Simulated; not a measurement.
# H4Si: relaxing the atoms, harmonic vibrations and batch in weak fields

Aim: for H4Si, 3 runs in a chain (relaxing the atoms, harmonic vibrations and batch in weak fields).

Computed with an electronic-structure code (CCSD(T) on Hartree-Fock, Gaussian basis cc-pV(T+d)Z, unless a step's input says otherwise).

## (1) The structure to begin with

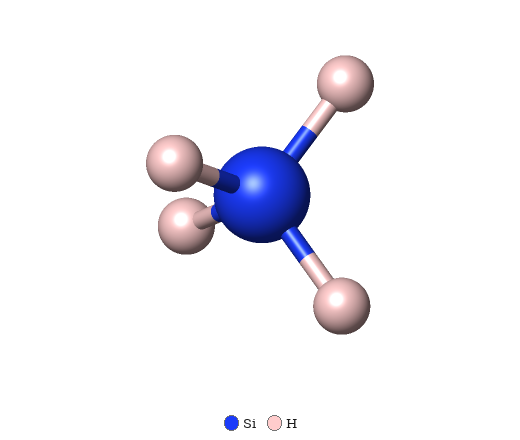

Start, viewed face on; silicon blue, hydrogen pink.

Structure file:

```xyz
5

Si    0.0000    0.0000    0.0000
H     0.8600    0.8600    0.8600
H    -0.8600   -0.8600    0.8600
H    -0.8600    0.8600   -0.8600
H     0.8600   -0.8600   -0.8600
```

## (2) Relaxing the atoms: H4Si

Input file input.yaml:

```yaml
relax:
  f_tol: 0.001
  max_steps: 200
crystal:
  periodic: [false, false, false]
  atoms:
    - { symbol: Si, position_ang: [0.0, 0.0, 0.0] }
    - { symbol: H, position_ang: [0.86, 0.86, 0.86] }
    - { symbol: H, position_ang: [-0.86, -0.86, 0.86] }
    - { symbol: H, position_ang: [-0.86, 0.86, -0.86] }
    - { symbol: H, position_ang: [0.86, -0.86, -0.86] }
basis:
  gaussian: { orbitals: "cc-pV(T+d)Z.json" }
hamiltonian:
  xc: hf
correlation:
  method: ccsd_t
```

Run with:

```
> dft run input.yaml --threads 8 --pin off --max-ram 20480MiB --backend cpu --events-out ev --progress --plain --runs-dir out
```

The log of the run, cut to the lines that bear on the results:

```text
Warning: RAYON_NUM_THREADS=8 ignored (pool sized by the plan → 8); use --threads N
[...]
Functional definition: HF
[...]
624 factors; integrals over basis functions are off by at most 2.3e-4 eV
[...]
mean field -7925.67816898 eV, -291.2633004923 hartree, gradient 1.8e-6 eV, S^2 0.000000; 0 other end points of the search recorded, 0 dependent functions left out
5 core orbitals not correlated: weight in the atoms' cores, before any rotation towards them, 1.000 or more for the frozen orbitals, at most 0.000 for the correlated occupied ones
reference -7925.67816898 eV, -291.2633004923 hartree; 4, 4 occupied and 86, 86 virtual orbitals, 624 factors
second order -3.89119429 eV of doubles, -0.00000000 eV of singles
cycle   1  -4.48145782 eV  change   -5.9e-1 eV  update   5.5e-2
[...]
perturbative correction -0.10407786 eV, -0.0038247909 hartree
[...]
relax step   1: F+E_penalty+E_count = -7930.48598437 eV  Δ(F+E_penalty+E_count) = +0.000e0 eV  max|allowed force component| = 1.048e-1 eV/Å  Δτ_max = 0.0000 Å  (41 SCF iters, accepted)
[...]
relax step   2: F+E_penalty+E_count = -7930.48939411 eV  Δ(F+E_penalty+E_count) = -3.410e-3 eV  max|allowed force component| = 2.521e-2 eV/Å  Δτ_max = 0.0075 Å  (29 SCF iters, accepted)
[...]
relax step   3: F+E_penalty+E_count = -7930.48959883 eV  Δ(F+E_penalty+E_count) = -2.047e-4 eV  max|allowed force component| = 1.523e-4 eV/Å  Δτ_max = 0.0024 Å  (29 SCF iters, accepted)
624 factors; integrals over basis functions are off by at most 2.4e-4 eV
mean field -7925.68543531 eV, -291.2635675249 hartree, gradient 1.9e-6 eV, S^2 0.000000; 1 other end points of the search recorded, 0 dependent functions left out
5 core orbitals not correlated: weight in the atoms' cores, before any rotation towards them, 1.000 or more for the frozen orbitals, at most 0.000 for the correlated occupied ones
reference -7925.68543531 eV, -291.2635675249 hartree; 4, 4 occupied and 86, 86 virtual orbitals, 624 factors
second order -3.89152454 eV of doubles, -0.00000000 eV of singles
[...]
cycle   8  -4.70084022 eV  change   -4.5e-7 eV  update   3.6e-6
[...]
perturbative correction -0.10332330 eV, -0.0037970612 hartree
[...]
Total energy: -7930.48959883 eV, -291.4401172780 hartree
Atom 0 at    -0.000000    -0.000000     0.000000 Å, force     0.000000    -0.000000    -0.000000 eV/Å
Atom 1 at     0.854286     0.854286     0.854286 Å, force     0.000152     0.000152     0.000152 eV/Å
Atom 2 at    -0.854286    -0.854286     0.854286 Å, force    -0.000152    -0.000152     0.000152 eV/Å
Atom 3 at    -0.854286     0.854286    -0.854286 Å, force    -0.000152     0.000152    -0.000152 eV/Å
Atom 4 at     0.854286    -0.854286    -0.854286 Å, force     0.000152    -0.000152    -0.000152 eV/Å
Dipole moment:     0.000000     0.000000    -0.000000 e Å
```

Run time: 8 s. Hardware: 8 threads of Intel Xeon Platinum 8259CL at 2.50GHz (Skylake/Cascade Lake), shared host; peak memory 0.43 GiB.

Step by step:

| step | E - E(step 1) (eV) | largest force component (eV/Å) |
| --- | --- | --- |
| 1 | 0.0000 | 0.1048 |
| 2 | -0.0034 | 0.0252 |
| 3 | -0.0036 | 0.0002 |

Step 1 is the start.

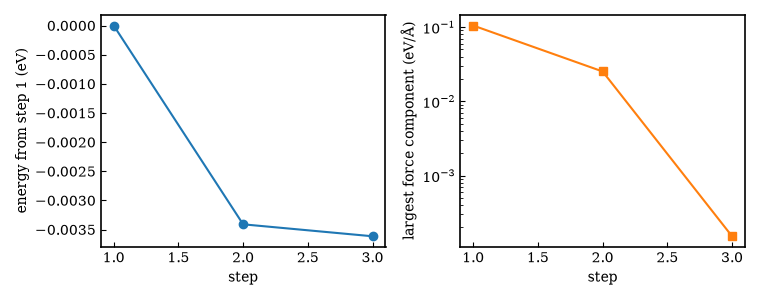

Energy and largest force along the relaxation.

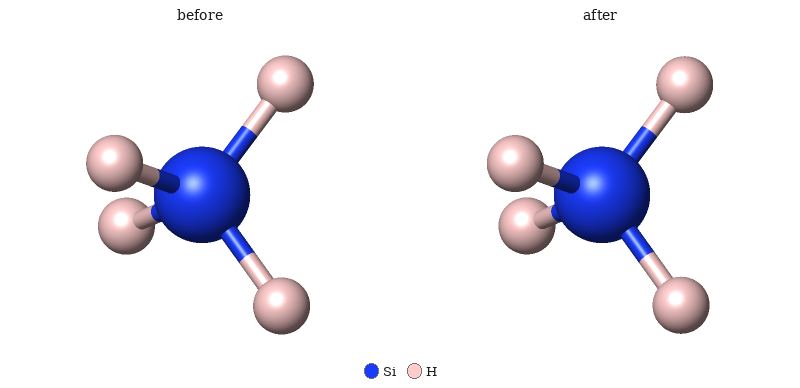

Before and after, at one scale. The change is too small to see at this scale.

Before: Bond lengths: Si1–H2 1.490 Å, Si1–H3 1.490 Å, Si1–H4 1.490 Å, Si1–H5 1.490 Å. Angles: H2–Si1–H3 109.5°, H2–Si1–H4 109.5°, H2–Si1–H5 109.5°, H3–Si1–H4 109.5°, H3–Si1–H5 109.5°, H4–Si1–H5 109.5°.

After: Bond lengths: Si1–H2 1.480 Å, Si1–H3 1.480 Å, Si1–H4 1.480 Å, Si1–H5 1.480 Å. Angles: H2–Si1–H3 109.5°, H2–Si1–H4 109.5°, H2–Si1–H5 109.5°, H3–Si1–H4 109.5°, H3–Si1–H5 109.5°, H4–Si1–H5 109.5°.

## (3) Harmonic vibrations

It takes the final geometry of step 2.

Input file input.yaml:

```yaml
crystal:
  periodic: [false, false, false]
  atoms:
    - { symbol: Si, position_ang: [0.0, 0.0, 0.0] }
    - { symbol: H, position_ang: [0.85428604, 0.85428604, 0.85428609] }
    - { symbol: H, position_ang: [-0.85428604, -0.85428604, 0.85428609] }
    - { symbol: H, position_ang: [-0.85428604, 0.85428604, -0.85428609] }
    - { symbol: H, position_ang: [0.85428604, -0.85428604, -0.85428609] }
basis:
  gaussian: { orbitals: "cc-pV(T+d)Z.json" }
hamiltonian:
  xc: hf
correlation:
  method: ccsd_t
phonons: {}
```

Run with:

```
> dft run input.yaml --threads 8 --pin off --max-ram 20480MiB --backend cpu --events-out ev --progress --plain --runs-dir out
```

The log of the run, cut to the lines that bear on the results:

```text
Warning: RAYON_NUM_THREADS=8 ignored (pool sized by the plan → 8); use --threads N
[...]
[... 1 set-up line as earlier in the session ...]
[...]
624 factors; integrals over basis functions are off by at most 2.4e-4 eV
[...]
mean field -7925.68543531 eV, -291.2635675250 hartree, gradient 1.1e-6 eV, S^2 0.000000; 0 other end points of the search recorded, 0 dependent functions left out
5 core orbitals not correlated: weight in the atoms' cores, before any rotation towards them, 1.000 or more for the frozen orbitals, at most 0.000 for the correlated occupied ones
reference -7925.68543531 eV, -291.2635675250 hartree; 4, 4 occupied and 86, 86 virtual orbitals, 624 factors
second order -3.89152454 eV of doubles, -0.00000000 eV of singles
cycle   1  -4.48069396 eV  change   -5.9e-1 eV  update   5.5e-2
[...]
perturbative correction -0.10332330 eV, -0.0037970612 hartree
[...]
624 factors; integrals over basis functions are off by at most 2.4e-4 eV
[...]
reference -7925.68528479 eV, -291.2635619935 hartree; 4, 4 occupied and 86, 86 virtual orbitals, 624 factors
second order -3.89150884 eV of doubles, -0.00000000 eV of singles
[...]
cycle   8  -4.70094078 eV  change   -5.5e-7 eV  update   3.6e-6
[...]
perturbative correction -0.10335042 eV, -0.0037980577 hartree
[...]
Total energy: -7930.48959884 eV, -291.4401172786 hartree
Atom 0 at     0.000000     0.000000     0.000000 Å, force     0.000000    -0.000000     0.000000 eV/Å
Atom 1 at     0.854286     0.854286     0.854286 Å, force     0.000152     0.000152     0.000152 eV/Å
Atom 2 at    -0.854286    -0.854286     0.854286 Å, force    -0.000152    -0.000152     0.000152 eV/Å
Atom 3 at    -0.854286     0.854286    -0.854286 Å, force    -0.000152     0.000152    -0.000152 eV/Å
Atom 4 at     0.854286    -0.854286    -0.854286 Å, force     0.000152    -0.000152    -0.000152 eV/Å
Dipole moment:    -0.000000     0.000000    -0.000000 e Å
Vibrations: 933.56 933.56 933.57 985.39 985.39 2250.49 2255.06 2255.06 2255.06 cm⁻¹, zero-point energy 0.854694 eV
```

Wall time 22 s (8 threads of Intel Xeon Platinum 8259CL at 2.50GHz (Skylake/Cascade Lake), shared host); peak memory 0.42 GiB.

Harmonic frequencies from the force constants, with rigid motions projected out (i: imaginary):

```csv
mode,cm⁻¹
1,934
2,934
3,934
4,985
5,985
6,2251
7,2255
8,2255
9,2255
```

## (4) Batch in weak fields

It takes final geometries of earlier steps.

input.yaml: that of step 3 with these lines changed.

```diff
@@ -1 +1,12 @@
+hamiltonian:
+  xc: hf
+correlation:
+  method: ccsd_t
+batch:
+  members: [f0p.yaml, f0m.yaml, f1p.yaml, f1m.yaml, f2p.yaml, f2m.yaml]
+output:
+  forces: true
+scf:
+  lower_state_search: "off"
+# f0m.yaml, one of 6 members:
 crystal:
@@ -9,7 +20,6 @@
 basis:
-  gaussian: { orbitals: "cc-pV(T+d)Z.json" }
-hamiltonian:
-  xc: hf
-correlation:
-  method: ccsd_t
-phonons: {}
+  gaussian:
+    orbitals: "cc-pV(T+d)Z.json"
+    point_charges:
+      - { charge: 2.500062, position_ang: [60.0, 0.0, 0.0] }
+      - { charge: -2.500062, position_ang: [-60.0, 0.0, 0.0] }
```

The log of the run, cut to the lines that bear on the results:

```text
Warning: RAYON_NUM_THREADS=8 ignored (pool sized by the plan → 8); use --threads N
[...]
[... 1 set-up line as earlier in the session ...]
[...]
Member 3: Total energy: -7930.48966244 eV, -291.4401196156 hartree
Member 3: Atom 0 at     0.000000     0.000000     0.000000 Å, force     0.000000    -0.019080     0.000000 eV/Å
Member 3: Atom 1 at     0.854286     0.854286     0.854286 Å, force     0.000539     0.004945     0.000539 eV/Å
Member 3: Atom 2 at    -0.854286    -0.854286     0.854286 Å, force     0.000209     0.004594    -0.000210 eV/Å
Member 3: Atom 3 at    -0.854286     0.854286    -0.854286 Å, force    -0.000539     0.004945    -0.000539 eV/Å
Member 3: Atom 4 at     0.854286    -0.854286    -0.854286 Å, force    -0.000209     0.004594     0.000210 eV/Å
Member 3: Dipole moment:    -0.000000    -0.005894    -0.000000 e Å
[...]
Member 0: Atom 4 at     0.854286    -0.854286    -0.854286 Å, force    -0.004594     0.000209     0.000210 eV/Å
Member 0: Dipole moment:     0.005894     0.000000    -0.000000 e Å
Member 0: Checks for a lower state left out: starts, cluster_reference, orbital_swaps, neighbouring_geometries, increment
Member 4: Total energy: -7930.48966277 eV, -291.4401196278 hartree
Member 4: Atom 0 at     0.000000     0.000000     0.000000 Å, force    -0.000000    -0.000000     0.019080 eV/Å
Member 4: Atom 1 at     0.854286     0.854286     0.854286 Å, force    -0.000209    -0.000209    -0.004595 eV/Å
Member 4: Atom 2 at    -0.854286    -0.854286     0.854286 Å, force     0.000209     0.000209    -0.004595 eV/Å
Member 4: Atom 3 at    -0.854286     0.854286    -0.854286 Å, force    -0.000539     0.000539    -0.004945 eV/Å
Member 4: Atom 4 at     0.854286    -0.854286    -0.854286 Å, force     0.000539    -0.000539    -0.004945 eV/Å
Member 4: Dipole moment:    -0.000000     0.000000     0.005894 e Å
Member 4: Checks for a lower state left out: starts, cluster_reference, orbital_swaps, neighbouring_geometries, increment
```

Wall time 7.5 s (8 threads of Intel Xeon Platinum 8259CL at 2.50GHz (Skylake/Cascade Lake), shared host); peak memory 1.9 GiB.

## (5) The runs side by side

```
step  energy above the lowest (eV)  charge  2S+1 typed  ⟨S²⟩  dipole (D)  time
   2                         0.000       0           1  0.00        0.00   8 s
   3                         0.000       0           1  0.00        0.00  22 s
```

```
                     quantity             value
harmonic frequencies (step 3)  934 to 2255 cm⁻¹
   zero-point energy (step 3)          0.855 eV
 mean polarisability (step 4)           4.24 Å³
```

**Reading.** In step 3 all modes are real: a minimum.
